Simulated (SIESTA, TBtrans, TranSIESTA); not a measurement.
# Green-function transport: 4 layers of Au in Nb(100), on the host's in-plane sites

Aim: how much does the transmission of 4 layers of Au in Nb(100), on the host's in-plane sites hang on the level of theory, and what does each level cost? The current runs along the third cell vector; the first and last atoms are layers of the leads.

Main program and level: SIESTA 5.4.2, TranSIESTA 5.4.2 and TBtrans 5.4.2; PBE, numerical atomic orbitals (DZP), PseudoDojo norm-conserving files converted to PSML; other levels are named step by step, in the first sound run; inputs show where later runs differ.

### Step 1. Set-up

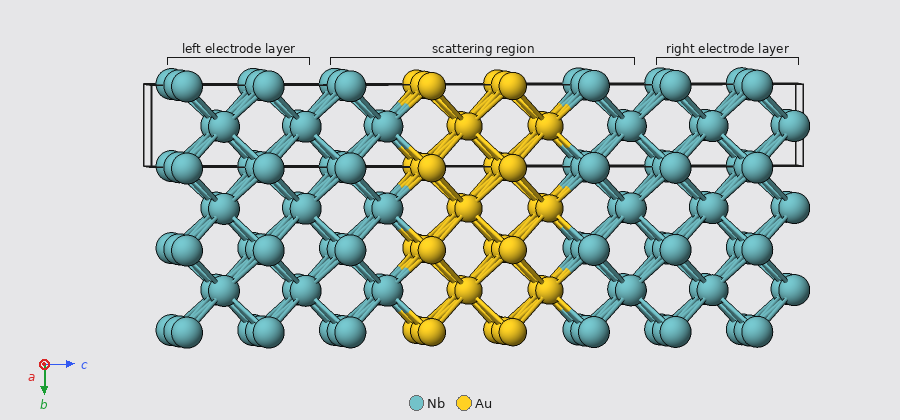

The starting structure, seen from the side, with the c axis across the page (niobium teal, gold yellow). 2×3×1 cells are drawn. Some periodic images of atoms are drawn too.

The cell holds 16 atoms: 12 Nb and 4 Au. Its edges and angles: a = 3.320 Å, b = 3.320 Å, c = 26.499 Å, α = 90.0°, β = 90.0°, γ = 90.0°. Regions: left electrode layer, 4 atoms (4 Nb); scattering region, 8 atoms (4 Nb and 4 Au); right electrode layer, 4 atoms (4 Nb). The structure's axis is c.

Coordinates:

```xyz
16
Lattice="3.3200 0.0000 0.0000 0.0000 3.3200 0.0000 0.0000 0.0000 26.4986" Properties=species:S:1:pos:R:3 pbc="T T T"
Nb    0.0000    0.0000    0.8300
Nb    1.6600    1.6600    2.4900
Nb    0.0000    0.0000    4.1500
Nb    1.6600    1.6600    5.8100
Nb    0.0000    0.0000    7.4700
Nb    1.6600    1.6600    9.1300
Au    0.0000    0.0000   10.7823
Au    1.6600    1.6600   12.4270
Au    0.0000    0.0000   14.0716
Au    1.6600    1.6600   15.7163
Nb    0.0000    0.0000   17.3686
Nb    1.6600    1.6600   19.0286
Nb    0.0000    0.0000   20.6886
Nb    1.6600    1.6600   22.3486
Nb    0.0000    0.0000   24.0086
Nb    1.6600    1.6600   25.6686
```

### Step 2. One principal layer of the lead

The half-infinite leads enter through self-energies, which come from the Hamiltonian of one bulk principal layer. This run also gives the lead's Fermi level, to which the junction is matched.

Contents of ELEC.fdf:

```
SystemLabel ELEC
NumberOfAtoms 4
NumberOfSpecies 2
%block ChemicalSpeciesLabel
  1 41 Nb
  2 79 Au
%endblock ChemicalSpeciesLabel
LatticeConstant 1.0 Ang
%block LatticeVectors
  3.320000 0.000000 0.000000
  0.000000 3.320000 0.000000
  0.000000 0.000000 6.640000
%endblock LatticeVectors
AtomicCoordinatesFormat Ang
%block AtomicCoordinatesAndAtomicSpecies
  0.000000 0.000000 0.830000 1
  1.660000 1.660000 2.490000 1
  0.000000 0.000000 4.150000 1
  1.660000 1.660000 5.810000 1
%endblock AtomicCoordinatesAndAtomicSpecies
XC.Functional GGA
XC.Authors PBE
PAO.BasisSize DZP
PAO.EnergyShift 0.01 Ry
PAO.SplitNorm 0.15
Mesh.Cutoff 300 Ry
ElectronicTemperature 300 K
Spin non-polarized
MaxSCFIterations 200
SCF.MustConverge true
SCF.DM.Tolerance 0.0001
SCF.H.Tolerance 0.001 eV
SCF.Mixer.Method Pulay
SCF.Mixer.Weight 0.05
SCF.Mixer.History 10
WriteMullikenPop 1
%block kgrid.MonkhorstPack
  8 0 0 0.0
  0 8 0 0.0
  0 0 14 0.0
%endblock kgrid.MonkhorstPack
Diag.ParallelOverK true
TS.HS.Save true
TS.DE.Save true
```

Command:

```
> OMP_NUM_THREADS=1 mpirun -n 4 siesta ELEC.fdf > dzp.lead.out
```

Output:

```text
[set-up: chosen lines alone; mixer, timer, moment and ruler lines and repeats of a warning are left out throughout]
                           *  WELCOME TO SIESTA  *
reinit: Reading from file ELEC.fdf
reinit: System Label: ELEC
Semicore shell(s) with  8 electrons included in the valence for Nb
Semicore shell(s) with  8 electrons included in the valence for Au
%block PAO.Basis                 # Define Basis set
# WARNING: This information might be incomplete!
Nb                    5                    # Species label, number of l-shells
 n=4   0   1                         # n, l, Nzeta
   3.051
   1.000
 n=5   0   2                         # n, l, Nzeta
   7.969      5.996
   1.000      1.000
 n=4   1   1                         # n, l, Nzeta
   3.497
   1.000
 n=5   1   1                         # n, l, Nzeta
   7.969
   1.000
 n=4   2   2                         # n, l, Nzeta
   6.142      4.248
   1.000      1.000
Au                    5                    # Species label, number of l-shells
 n=5   0   1                         # n, l, Nzeta
   2.437
   1.000
 n=6   0   2                         # n, l, Nzeta
   6.130      4.444
   1.000      1.000
 n=5   1   1                         # n, l, Nzeta
   2.867
   1.000
 n=6   1   1                         # n, l, Nzeta
   6.130
   1.000
 n=5   2   2                         # n, l, Nzeta
   4.668      3.122
   1.000      1.000
%endblock PAO.Basis
siesta: System type = bulk
initatomlists: Number of atoms, orbitals, and projectors:      4    76    72
redata: Spin configuration                          = none
redata: Mesh Cutoff                                 =   300.0000 Ry
redata: Max. number of SCF Iter                     =      200
Total number of electrons:    52.000000
siesta: k-grid: Number of k-points = 488
Attempting to read DM from file... Failed...
InitMesh: MESH = 36 x 36 x 72 = 93312
InitMesh: Mesh cutoff (required, used) =   300.000   324.961 Ry
[...]
iscf     Eharris(eV)        E_KS(eV)     FreeEng(eV)     dDmax    Ef(eV) dHmax(eV)
   scf:    1    -6754.070639    -6773.081475    -6773.093481  0.526254 -3.114716  5.686285
   scf:    2    -6774.182425    -6773.636657    -6773.648415  0.037986 -3.201738  5.223705
   scf:    3    -6778.350774    -6776.643032    -6776.654713  0.345090 -4.168446  0.108841
   scf:    4    -6776.640636    -6776.643887    -6776.656097  0.016405 -4.121318  0.179171
   scf:    5    -6776.647323    -6776.646011    -6776.658096  0.006923 -4.192911  0.007949
   scf:    6    -6776.646003    -6776.646008    -6776.658097  0.000390 -4.187787  0.004258
   scf:    7    -6776.646025    -6776.646017    -6776.658099  0.000296 -4.189107  0.000331
mix: Pulay -- inversion failed, > SVD [rank/size] 3 / 6
   scf:    8    -6776.646017    -6776.646017    -6776.658099  0.000004 -4.189087  0.000284
SCF Convergence by DM+H criterion
max |DM_out - DM_in|         :     0.0000039908
max |H_out - H_in|      (eV) :     0.0002842324
SCF cycle converged after 8 iterations
[...]
siesta: E_KS(eV) =            -6776.6460
[...]
Max    0.000000    constrained
[...]
siesta: Final energy (eV):
siesta:  Band Struct. =   -1416.635031
siesta:       Kinetic =    1967.028169
siesta:       Hartree =     814.526539
siesta:         Edftu =       0.000000
siesta:       Eso     =       0.000000
siesta:    Ext. field =       0.000000
siesta:         Exch. =   -1319.480680
siesta:         Corr. =     -99.450600
siesta:     Bulk bias =       0.000000
siesta:   Exch.-corr. =   -1418.931280
siesta:  Ion-electron =   -3940.577686
siesta:       Ion-ion =   -4198.691760
siesta:       Ekinion =       0.000000
siesta: D3 dispersion =       0.000000
siesta:         Total =   -6776.646017
siesta:         Fermi =      -4.189087
[...]
WARNING: BASIS_ENTHALPY and BASIS_HARRIS_ENTHALPY files are deprecated. They will be removed in future releases.
[...]
Mulliken Atomic Populations:
Atom #   charge [q] valence [e]  Species
     1     0.000000   13.000000  Nb
     2    -0.000000   13.000000  Nb
     3     0.000000   13.000000  Nb
     4    -0.000000   13.000000  Nb
--------------------
 Total     0.000000
[...]
Job completed
Job completed
```

It took 11 s on 4 MPI ranks of Arm Neoverse V2, shared host; peak memory 0.76 GiB.

Numbers from this step:

| Quantity | Value |
| --- | --- |
| free energy | -6776.6581 eV |
| Fermi energy | -4.189 eV |
| orbitals | 76 |
| largest coupling past the next principal layer | 0 eV |

SIESTA lists orbital radii in bohr. The longest on the lead's atoms, 7.97 bohr, is 4.22 Å, so two such orbitals overlap up to 8.43 Å; the nearest atoms of layers two apart are 8.63 Å apart. The projectors of the pseudopotentials let the Hamiltonian reach a little farther than the overlap.

The open system couples each principal layer to its neighbours alone. The stored Hamiltonian has no element past the next layer.

### Step 3. Self-consistent junction, 0 V, case PBE, DZP

This step: PBE, numerical atomic orbitals (DZP), PseudoDojo norm-conserving files converted to PSML; open system by non-equilibrium Green functions (TranSIESTA 5.4.2).

The scattering region is made self-consistent with the leads attached; the density comes from a contour in the complex plane, and the charge is free to flow in or out.

Contents of DEV.fdf:

```
SystemLabel DEV
NumberOfAtoms 16
NumberOfSpecies 2
%block ChemicalSpeciesLabel
  1 41 Nb
  2 79 Au
%endblock ChemicalSpeciesLabel
LatticeConstant 1.0 Ang
%block LatticeVectors
  3.320000 0.000000 0.000000
  0.000000 3.320000 0.000000
  0.000000 0.000000 26.498578
%endblock LatticeVectors
AtomicCoordinatesFormat Ang
%block AtomicCoordinatesAndAtomicSpecies
  0.000000 0.000000 0.830000 1
  1.660000 1.660000 2.490000 1
  0.000000 0.000000 4.150000 1
  1.660000 1.660000 5.810000 1
  0.000000 0.000000 7.470000 1
  1.660000 1.660000 9.130000 1
  0.000000 0.000000 10.782322 2
  1.660000 1.660000 12.426967 2
  0.000000 0.000000 14.071611 2
  1.660000 1.660000 15.716255 2
  0.000000 0.000000 17.368578 1
  1.660000 1.660000 19.028578 1
  0.000000 0.000000 20.688578 1
  1.660000 1.660000 22.348578 1
  0.000000 0.000000 24.008578 1
  1.660000 1.660000 25.668578 1
%endblock AtomicCoordinatesAndAtomicSpecies
XC.Functional GGA
XC.Authors PBE
PAO.BasisSize DZP
PAO.EnergyShift 0.01 Ry
PAO.SplitNorm 0.15
Mesh.Cutoff 300 Ry
ElectronicTemperature 300 K
Spin non-polarized
MaxSCFIterations 200
SCF.MustConverge true
SCF.DM.Tolerance 0.002
SCF.H.Tolerance 0.03 eV
TS.SCF.DM.Tolerance 0.0001
TS.SCF.H.Tolerance 2.205e-04 Ry
SCF.Mixer.Method Pulay
SCF.Mixer.Weight 0.05
SCF.Mixer.History 10
WriteMullikenPop 1
%block kgrid.MonkhorstPack
  8 0 0 0.0
  0 8 0 0.0
  0 0 2 0.0
%endblock kgrid.MonkhorstPack
%block TS.Elecs
  Left
  Right
%endblock TS.Elecs
%block TS.Elec.Left
  HS ELEC.TSHS
  DM-init bulk
  chemical-potential Left
  semi-inf-direction -A3
  electrode-position 1
  bulk true
  Eta 0.0001 eV
  Out-of-core true
  tbt.Out-of-core false
%endblock TS.Elec.Left
%block TS.Elec.Right
  HS ELEC.TSHS
  DM-init bulk
  chemical-potential Right
  semi-inf-direction +A3
  electrode-position end -1
  bulk true
  Eta 0.0001 eV
  Out-of-core true
  tbt.Out-of-core false
%endblock TS.Elec.Right
%block TS.ChemPots
  Left
  Right
%endblock TS.ChemPots
%block TS.ChemPot.Left
  mu V/2
  contour.eq
    begin
      C-Left
      T-Left
    end
%endblock TS.ChemPot.Left
%block TS.Contour.C-Left
  part circle
  from -130.0 eV + V/2 to -10 kT + V/2
  points 40
  method g-legendre
%endblock TS.Contour.C-Left
%block TS.Contour.T-Left
  part tail
  from prev to inf
  points 10
  method g-fermi
%endblock TS.Contour.T-Left
%block TS.ChemPot.Right
  mu -V/2
  contour.eq
    begin
      C-Right
      T-Right
    end
%endblock TS.ChemPot.Right
%block TS.Contour.C-Right
  part circle
  from -130.0 eV - V/2 to -10 kT - V/2
  points 40
  method g-legendre
%endblock TS.Contour.C-Right
%block TS.Contour.T-Right
  part tail
  from prev to inf
  points 10
  method g-fermi
%endblock TS.Contour.T-Right
TS.Elecs.Neglect.Principal true
TS.Contours.Eq.Pole 2.5 eV
%block TS.Contours.nEq
  neq
%endblock TS.Contours.nEq
%block TS.Contour.nEq.neq
  part line
  from -|V|/2 - 5 kT to |V|/2 + 5 kT
  delta 0.02 eV
  method mid-rule
%endblock TS.Contour.nEq.neq
Diag.ParallelOverK true
SaveElectrostaticPotential true
DM.UseSaveDM true
SolutionMethod transiesta
TS.Voltage 0 eV
TS.SCF.dQ.Converge false
TS.Contours.nEq.Eta 0.005 eV
```

Command:

```
> OMP_NUM_THREADS=1 mpirun -n 4 siesta DEV.fdf > dzp.scf0.out
```

Output:

```text
[set-up: chosen lines alone; mixer, timer, moment and ruler lines and repeats of a warning are left out throughout]
                           *  WELCOME TO SIESTA  *
reinit: Reading from file DEV.fdf
reinit: System Label: DEV
Semicore shell(s) with  8 electrons included in the valence for Nb
Semicore shell(s) with  8 electrons included in the valence for Au
# WARNING: This information might be incomplete!
siesta: System type = bulk
initatomlists: Number of atoms, orbitals, and projectors:     16   304   316
redata: Spin configuration                          = none
redata: Mesh Cutoff                                 =   300.0000 Ry
redata: Max. number of SCF Iter                     =      200
Total number of electrons:   232.000000
siesta: k-grid: Number of k-points = 77
Electrode: Left has very few k-points in the semi-infinite direction, at least 20 is recommended.
ts: Voltage                                         =    0.0000 Volts
ts: Electronic temperature                          =  300.000000 K
ts: Solution method                                 =    BTD
ts:           >> Electrodes <<
ts: >> Left
ts:   Semi-infinite direction for electrode         = negative wrt. E3
ts:   Chemical shift                                =    0.000000 eV
ts:   Electronic temperature                        =  300.000000 K
ts:   Bulk H, S in electrode region                 =    T
ts: >> Right
ts:   Semi-infinite direction for electrode         = positive wrt. E3
ts:   Chemical shift                                =    0.000000 eV
ts:   Electronic temperature                        =  300.000000 K
ts:   Bulk H, S in electrode region                 =    T
ts:            >> Residual contour <<
ts:    Number of poles                              =   16
ts:          >> Equilibrium contour <<
 Left principal cell is perfect!
 Right principal cell is perfect!
Attempting to read DM, EDM from TSDE file... Failed...
Attempting to read DM from file... Failed...
transiesta: Initialization run using siesta
InitMesh: MESH = 36 x 36 x 288 = 373248
InitMesh: Mesh cutoff (required, used) =   300.000   324.961 Ry
[...]
iscf     Eharris(eV)        E_KS(eV)     FreeEng(eV)     dDmax    Ef(eV) dHmax(eV)
   scf:    1   -29837.089988   -34265.617486   -34265.663346  1.270780 -1.546463603.966702
   scf:    2    59346.498675    -9098.293405    -9098.313633 21.433994-13.483851**********
   scf:    3   -43773.600441   -35434.596712   -35434.638119 16.815460 -3.540969398.370850
   scf:    4   -36250.745356   -36406.026630   -36406.061286  3.667346 -3.059651 55.057592
   scf:    5   -35715.980192   -36231.715017   -36231.763284  0.362169 -3.953932191.065464
   scf:    6   -36180.353221   -36405.137784   -36405.175213  0.374197 -2.996446 72.015433
   scf:    7   -35519.102590   -36068.663884   -36068.695193  0.968877 -2.226271262.635782
   scf:    8   -36551.486689   -36361.984994   -36362.017590  0.231887 -3.154060134.439597
   scf:    9   -36063.486555   -36374.073673   -36374.125608  0.310638 -4.134038100.864937
   scf:   10   -34723.658987   -35719.885343   -35719.915373  0.324736 -5.295550340.708612
   scf:   11   -36677.904275   -36413.214826   -36413.258896  0.284716 -4.429386 76.658851
   scf:   12   -36429.845041   -36453.170836   -36453.200632  0.106817 -4.105737 20.194297
[... 43 further cycles ...]
ts-scf:   27   -42043.145292   -42043.488836   -42043.488836  0.014879 -4.365971  0.982200
ts-q:         D        E1        C1        E2        C2         dQ
ts-q:   126.262    50.250     1.738    50.250     1.738 -0.120E-01
ts-scf:   28   -42044.466441   -42043.964500   -42043.964500  0.004209 -4.365971  0.115481
ts-q:   126.269    50.250     1.739    50.250     1.742 -0.454E-03
ts-scf:   29   -42044.075632   -42044.015008   -42044.015008  0.002804 -4.365971  0.201233
ts-q:   126.261    50.250     1.739    50.250     1.738 -0.120E-01
ts-scf:   30   -42043.596064   -42043.812177   -42043.812177  0.002789 -4.365971  0.131609
ts-q:   126.263    50.250     1.740    50.250     1.739 -0.835E-02
ts-scf:   31   -42043.904605   -42043.856581   -42043.856581  0.000598 -4.365971  0.061106
ts-q:   126.264    50.250     1.739    50.250     1.740 -0.680E-02
ts-scf:   32   -42043.938011   -42043.896537   -42043.896537  0.000734 -4.365971  0.008178
ts-q:   126.264    50.250     1.739    50.250     1.740 -0.585E-02
ts-scf:   33   -42043.943396   -42043.919494   -42043.919494  0.000938 -4.365971  0.029948
ts-q:   126.263    50.250     1.740    50.250     1.739 -0.819E-02
ts-scf:   34   -42043.868322   -42043.895135   -42043.895135  0.000625 -4.365971  0.048230
ts-q:   126.264    50.250     1.740    50.250     1.739 -0.673E-02
ts-scf:   35   -42043.937959   -42043.915829   -42043.915829  0.000477 -4.365971  0.003781
ts-q:   126.264    50.250     1.740    50.250     1.739 -0.669E-02
ts-scf:   36   -42043.908543   -42043.912162   -42043.912162  0.000121 -4.365971  0.002004
ts-q:   126.264    50.250     1.740    50.250     1.739 -0.685E-02
ts-scf:   37   -42043.900844   -42043.906583   -42043.906583  0.000117 -4.365971  0.001686
ts-q:   126.264    50.250     1.740    50.250     1.740 -0.682E-02
ts-scf:   38   -42043.908248   -42043.907402   -42043.907402  0.000020 -4.365971  0.001062
SCF Convergence by DM+H criterion
max |DM_out - DM_in|         :     0.0000199930
max |H_out - H_in|      (eV) :     0.0010623049
     Q(TS) - Q(dev)          :    -0.0068195239
SCF cycle converged after 38 iterations
[...]
siesta: E_KS(eV) =           -36456.4117
[...]
Max    1.129132    constrained
[...]
Max    0.430473    constrained
[...]
transiesta: Charge distribution, target =    232.00000
Total charge                  [Q]  :    231.99318
Device                        [D]  :    126.26388
Left                          [E1] :    50.25029
Left                 / device [C1] :     1.73951
Right                         [E2] :    50.25029
Right                / device [C2] :     1.73950
Other                         [O]  :      1.74971
Excess charge                [dQ]  : -6.81952E-03
[...]
siesta: Final energy (eV):
siesta:  Band Struct. =   -7056.133174
siesta:       Kinetic =   10503.919303
siesta:       Hartree =   11403.564021
siesta:         Edftu =       0.000000
siesta:       Eso     =       0.000000
siesta:    Ext. field =       0.000000
siesta:         Exch. =   -6623.865406
siesta:         Corr. =    -463.329256
siesta:     Bulk bias =       0.000000
siesta:   Exch.-corr. =   -7087.194661
siesta:  Ion-electron =  -35121.441424
siesta:       Ion-ion =  -16155.258983
siesta:       Ekinion =       0.000000
siesta: D3 dispersion =       0.000000
siesta:         Total =  -36456.411744
ts:         E-dN  =       0.000000
ts:     Band Stru =   -4235.194693
ts:       Kinetic =    6587.771958
ts:      Ion-elec =  -36792.789738
ts:         Total =  -42043.907402
siesta:         Fermi =      -4.365971
siesta: Atomic forces (eV/Ang):
siesta:      1   -0.000000   -0.000000   -0.000000
siesta:      2   -0.000001    0.000002   -0.104057
siesta:      3   -0.000021    0.000055   -0.280877
siesta:      4    0.000023   -0.000044    1.127979
siesta:      5   -0.000000   -0.000012   -0.091659
siesta:      6   -0.000000    0.000000   -0.430351
siesta:      7   -0.000000   -0.000001   -0.297370
siesta:      8   -0.000000    0.000000   -0.049619
siesta:      9   -0.000000    0.000000    0.049565
siesta:     10   -0.000000   -0.000001    0.297171
siesta:     11   -0.000000    0.000000    0.430473
siesta:     12   -0.000000   -0.000012    0.091824
siesta:     13    0.000023   -0.000044   -1.129132
siesta:     14   -0.000021    0.000055    0.281739
siesta:     15   -0.000001    0.000002    0.104155
siesta:     16   -0.000000   -0.000000    0.000156
siesta: ----------------------------------------
siesta:    Tot   -0.000000    0.000000   -0.000003
[...]
WARNING: BASIS_ENTHALPY and BASIS_HARRIS_ENTHALPY files are deprecated. They will be removed in future releases.
[...]
Mulliken Atomic Populations:
Atom #   charge [q] valence [e]  Species
     1     0.000028   12.999972  Nb
     2     0.000801   12.999199  Nb
     3     0.001696   12.998304  Nb
     4     0.002578   12.997422  Nb
     5     0.127574   12.872426  Nb
     6    -0.326346   13.326346  Nb
     7     0.227922   18.772078  Au
     8    -0.030829   19.030829  Au
     9    -0.030829   19.030829  Au
    10     0.227911   18.772089  Au
    11    -0.326356   13.326356  Nb
    12     0.127565   12.872435  Nb
    13     0.002587   12.997413  Nb
    14     0.001689   12.998311  Nb
    15     0.000801   12.999199  Nb
    16     0.000028   12.999972  Nb
--------------------
 Total     0.006820
[...]
Job completed
Job completed
```

The job ended after 4.8 min (4 MPI ranks; peak memory 1.1 GiB).

This step gave:

```
orbitals                         : 304
excess charge of the open region : -0.00682 e
```

The open region is not held to a fixed charge; it ends 0.0068 electron under neutrality, which is small.

(Part 1 of 3 ends here.)

[Logs are printed without paths, hosts, clocks, repeated set-up lines and the standing remarks that a program may print on its own settings, such as how far it seeks lower states.]

[Hosts, paths, dates, database ids (printed as entryN), source tags and the programs' standing remarks are cut or masked in the printed files.]

[The hand estimate by Mott's formula is printed only where it lies within 25 % of the full integral.]
